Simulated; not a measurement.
**Geometry relaxation of CH3In (charge −1)**

System: CH3In, charge −1, multiplicity 2.
Method: wB97X-V/def2-SVP, UKS, core potentials def2-SVP.

The geometry comes from this level: PBE0-D4/def2-TZVP. Figures and captions count atoms from 1; the log counts them from 0 in places.

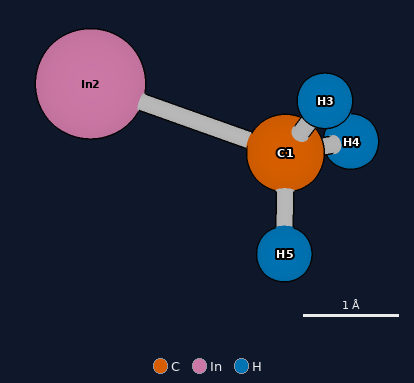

*The structure as given in the input (ball-and-stick view, seen at a tilt; atoms are numbered from 1 in the order of the input). Sticks mark near contacts.*

Bond lengths as drawn: C–H 1.10 Å and C–In 2.24 Å.

Input
```yaml
crystal:
  periodic: [false, false, false]
  atoms:
    - {symbol: C, position_ang: [-0.182770, 0.073150, -0.070580]}
    - {symbol: In, position_ang: [1.772750, -0.709460, 0.684610]}
    - {symbol: H, position_ang: [-0.972960, -0.040920, 0.680150]}
    - {symbol: H, position_ang: [-0.502560, -0.460530, -0.972760]}
    - {symbol: H, position_ang: [-0.114460, 1.137770, -0.321410]}
basis:
  gaussian:
    orbitals: def2-SVP
total_charge: -1
magnetization:
  spin_polarized: true
  initial_magnetization: 1
hamiltonian:
  xc: {name: wB97X-V}
relax: {}
```

Machine: 1 thread of Intel Xeon @ 2.50GHz (Skylake/Cascade Lake), 64 GiB of memory available, shared host.

Launched with:
```bash
dft run molecule.yaml --threads 1 --pin off --max-ram 3480MiB --events-out events.jsonl --progress --plain --runs-dir runs
```

The program's output
```
The last accepted step is kept in runs//last_step.txt (removed where the run ends without a failure and the disk answers)
Functional definition: wB97X-V
  name "wB97X-V"
  parameter omega = 0.3/bohr
  parameter cx = 0.167
  parameter cx1 = 0.603
  parameter cx2 = 1.194
  parameter css0 = 0.556
  parameter css1 = -0.257
  parameter cos0 = 1.219
  parameter cos1 = -1.850
  parameter b = 6.0
  parameter c = 0.01
  exchange = spin_sum(e_x_unif_sr(omega)*poly(b97_u_x, 1 - cx, cx1, cx2)) + cx*exact_x_sr(omega) + exact_x_lr(omega)
  correlation = spin_sum(e_c_pw_same_spin*poly(b97_u_same, css0, css1))
      + integral(e_c_pw_opposite_spin*poly(b97_u_opposite, cos0, cos1)) + vv10(b, c)
697 factors; integrals over basis functions are off by at most 4.3e-4 eV
209 factors; integrals over basis functions are off by at most 3.2e-6 eV
mean field evaluation 1: about -6256.7873 eV, gradient 6.9e0 eV
mean field evaluation 2: about -6257.1614 eV, gradient 1.7e0 eV
mean field evaluation 4: about -6257.1892 eV, gradient 3.1e-1 eV
mean field evaluation 8: about -6257.1966 eV, gradient 1.0e-2 eV
mean field evaluation 16: about -6257.1966 eV, gradient 2.1e-4 eV
mean field evaluation 32: about -6257.1966 eV, gradient 1.0e-6 eV
mean field evaluation 64: about -6257.1966 eV, gradient 2.6e-7 eV
mean field -6257.19663931 eV, -229.9477352143 hartree, gradient 6.5e-12 eV, S^2 0.753419; 7 other end points of the search recorded, 0 dependent functions left out
the calculation of the forces begins
reference -6257.19663963 eV, -229.9477352261 hartree; 16, 15 occupied and 39, 40 virtual orbitals, 697 factors
WARN: the results are in doubt because the forces break the atoms' symmetry
relax step   1: F+E_penalty+E_count = -6257.19663931 eV  Δ(F+E_penalty+E_count) = +0.000e0 eV  max|allowed force component| = 7.020e-1 eV/Å  Δτ_max = 0.0000 Å  (522 SCF iters, accepted)
these checks for a lower state are left out or cut short: starts, cluster_reference, orbital_swaps, neighbouring_geometries, increment
697 factors; integrals over basis functions are off by at most 4.5e-4 eV
209 factors; integrals over basis functions are off by at most 3.2e-6 eV
mean field evaluation 96: about -6257.2454 eV, gradient 1.0e-8 eV
mean field -6257.24535914 eV, -229.9495256353 hartree, gradient 7.5e-9 eV, S^2 0.753284; 1 other end points of the search recorded, 0 dependent functions left out
the calculation of the forces begins
reference -6257.24535940 eV, -229.9495256447 hartree; 16, 15 occupied and 39, 40 virtual orbitals, 697 factors
relax step   2: F+E_penalty+E_count = -6257.24535914 eV  Δ(F+E_penalty+E_count) = -4.872e-2 eV  max|allowed force component| = 1.532e-1 eV/Å  Δτ_max = 0.0993 Å  (155 SCF iters, accepted)
these checks for a lower state are left out or cut short: starts, cluster_reference, orbital_swaps, neighbouring_geometries, increment
697 factors; integrals over basis functions are off by at most 4.6e-4 eV
209 factors; integrals over basis functions are off by at most 3.2e-6 eV
mean field -6257.24657663 eV, -229.9495703770 hartree, gradient 8.7e-9 eV, S^2 0.753297; 0 other end points of the search recorded, 0 dependent functions left out
the calculation of the forces begins
reference -6257.24657689 eV, -229.9495703865 hartree; 16, 15 occupied and 39, 40 virtual orbitals, 697 factors
relax step   3: F+E_penalty+E_count = -6257.24657663 eV  Δ(F+E_penalty+E_count) = -1.217e-3 eV  max|allowed force component| = 4.011e-2 eV/Å  Δτ_max = 0.0157 Å  (117 SCF iters, accepted)
these checks for a lower state are left out or cut short: starts, cluster_reference, orbital_swaps, neighbouring_geometries, increment
697 factors; integrals over basis functions are off by at most 4.6e-4 eV
209 factors; integrals over basis functions are off by at most 3.2e-6 eV
mean field evaluation 128: about -6257.2467 eV, gradient 2.0e-4 eV
mean field -6257.24665102 eV, -229.9495731110 hartree, gradient 1.3e-8 eV, S^2 0.753299; 0 other end points of the search recorded, 0 dependent functions left out
the calculation of the forces begins
reference -6257.24665128 eV, -229.9495731205 hartree; 16, 15 occupied and 39, 40 virtual orbitals, 697 factors
relax step   4: F+E_penalty+E_count = -6257.24665102 eV  Δ(F+E_penalty+E_count) = -7.440e-5 eV  max|allowed force component| = 1.048e-2 eV/Å  Δτ_max = 0.0041 Å  (111 SCF iters, accepted)
these checks for a lower state are left out or cut short: starts, cluster_reference, orbital_swaps, neighbouring_geometries, increment
697 factors; integrals over basis functions are off by at most 4.6e-4 eV
209 factors; integrals over basis functions are off by at most 3.2e-6 eV
mean field -6257.24665707 eV, -229.9495733333 hartree, gradient 1.3e-8 eV, S^2 0.753298; 0 other end points of the search recorded, 0 dependent functions left out
the calculation of the forces begins
reference -6257.24665733 eV, -229.9495733427 hartree; 16, 15 occupied and 39, 40 virtual orbitals, 697 factors
relax step   5: F+E_penalty+E_count = -6257.24665707 eV  Δ(F+E_penalty+E_count) = -6.048e-6 eV  max|allowed force component| = 2.664e-3 eV/Å  Δτ_max = 0.0006 Å  (107 SCF iters, accepted)
697 factors; integrals over basis functions are off by at most 4.6e-4 eV
209 factors; integrals over basis functions are off by at most 3.2e-6 eV
mean field evaluation 160: about -6257.2465 eV, gradient 8.5e-2 eV
mean field evaluation 192: about -6257.2457 eV, gradient 2.0e-2 eV
```

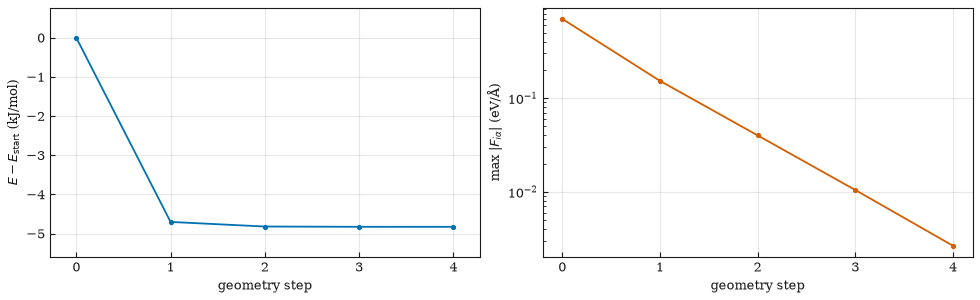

*Progress of the relaxation, step by step (the first geometry is step 0 here and step 1 in the log).*

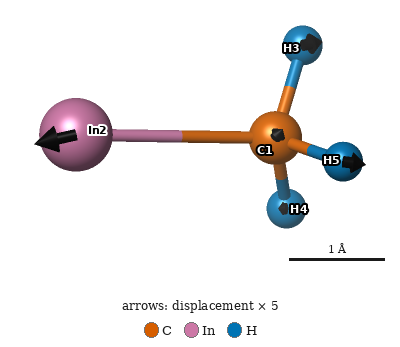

*The starting structure with the displacements as black arrows, magnified 5 times (ball-and-stick view, seen at a tilt). The two geometries are laid on each other by the best rigid fit.*

The energy falls by 4.83 kJ/mol in 4 geometry steps. Largest force component: 0.7 eV/Å at the start, 0.0027 eV/Å at the end. In2 moves most after the best rigid fit: 0.091 Å. Largest moves by element: In 0.091 Å, H 0.049 Å, C 0.028 Å. Distances before and after: C1–In2 2.238 → 2.334 Å, C1–H3 1.096 → 1.108 Å. Among the angles that change: In2–C1–H4 111.3° → 108.0°, In2–C1–H3 111.3° → 113.8°. (Atoms are counted from 1 in the order of the input.)

```
mean field -6257.24665707 eV, -229.9495733333 hartree, gradient 1.3e-8 eV, S^2 0.753298; 3 other end points of the search recorded, 0 dependent functions left out
the calculation of the forces begins
reference -6257.24665733 eV, -229.9495733427 hartree; 16, 15 occupied and 39, 40 virtual orbitals, 697 factors
Total energy: -6257.24665733 eV, -229.9495733427 hartree
Atom 0 at    -0.191586     0.094074    -0.054277 Å, force    -0.002595    -0.002664     0.001255 eV/Å
Atom 1 at     1.848782    -0.759359     0.691956 Å, force     0.000511     0.000073     0.000065 eV/Å
Atom 2 at    -1.019646    -0.030088     0.671408 Å, force     0.001181     0.000789    -0.000422 eV/Å
Atom 3 at    -0.486056    -0.467744    -0.966677 Å, force     0.000782     0.001374    -0.000131 eV/Å
Atom 4 at    -0.151494     1.163128    -0.342401 Å, force     0.000121     0.000428    -0.000767 eV/Å
Dipole moment:    -0.158930     0.073218    -0.050182 e Å
```

Trajectory as extended XYZ (Å, eV, eV/Å), 5 frames, from step=1 to step=5
```
5
Properties=species:S:1:pos:R:3:forces:R:3 step=1 energy=-6257.19664
C    -0.1828    0.0732   -0.0706   -0.1530   0.2588   0.0700
In    1.7728   -0.7095    0.6846    0.7020  -0.3229   0.2436
H    -0.9730   -0.0409    0.6802   -0.3484  -0.0754   0.2032
H    -0.5026   -0.4605   -0.9728   -0.1537  -0.2186  -0.3572
H    -0.1145    1.1378   -0.3214   -0.0469   0.3581  -0.1596
5
Properties=species:S:1:pos:R:3:forces:R:3 step=2 energy=-6257.24536
C    -0.1918    0.0979   -0.0602    0.1532  -0.0011   0.1236
In    1.8523   -0.7674    0.6982   -0.0594   0.0346  -0.0258
H    -1.0107   -0.0298    0.6709   -0.0773  -0.0342   0.0605
H    -0.4861   -0.4665   -0.9650   -0.0478  -0.0720  -0.1226
H    -0.1637    1.1659   -0.3439    0.0314   0.0727  -0.0357
5
Properties=species:S:1:pos:R:3:forces:R:3 step=3 energy=-6257.24658
C    -0.1924    0.0931   -0.0569    0.0120   0.0009   0.0401
In    1.8489   -0.7573    0.6936   -0.0038  -0.0017  -0.0031
H    -1.0181   -0.0307    0.6717    0.0016   0.0009  -0.0041
H    -0.4897   -0.4682   -0.9680   -0.0008   0.0051  -0.0173
H    -0.1487    1.1632   -0.3403   -0.0090  -0.0052  -0.0156
5
Properties=species:S:1:pos:R:3:forces:R:3 step=4 energy=-6257.24665
C    -0.1916    0.0944   -0.0547   -0.0027  -0.0022   0.0105
In    1.8483   -0.7595    0.6920    0.0012   0.0000   0.0003
H    -1.0192   -0.0303    0.6716    0.0040   0.0012  -0.0050
H    -0.4858   -0.4683   -0.9666   -0.0011   0.0044  -0.0022
H    -0.1517    1.1636   -0.3422   -0.0014  -0.0033  -0.0035
5
Properties=species:S:1:pos:R:3:forces:R:3 step=5 energy=-6257.24666
C    -0.1916    0.0941   -0.0543   -0.0026  -0.0027   0.0013
In    1.8488   -0.7594    0.6920    0.0005   0.0001   0.0001
H    -1.0196   -0.0301    0.6714    0.0012   0.0008  -0.0004
H    -0.4861   -0.4677   -0.9667    0.0008   0.0014  -0.0001
H    -0.1515    1.1631   -0.3424    0.0001   0.0004  -0.0008
```

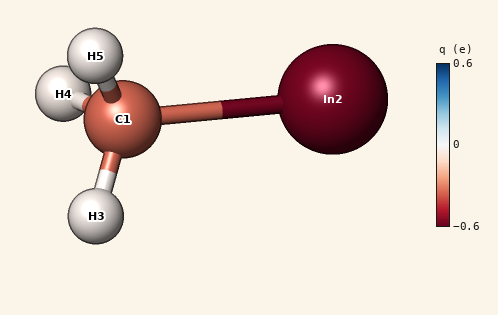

*Mulliken charges, as the colour of each atom (ball-and-stick view, seen at a tilt; atoms are numbered from 1 in the order of the input).*

By element: C −0.34, In −0.57 and H −0.04 to −0.03 e.

Key numbers

| quantity | value |
| --- | --- |
| outcome | converged |
| total energy | −229.949573 hartree |
| basis functions | 55 |
| largest force | 0.004 eV/Å |
| ⟨S²⟩ | 0.753 |
| SCF solution under orbital rotations | stable |
| wall time | 5.1 min |
| peak memory | 0.28 GiB |
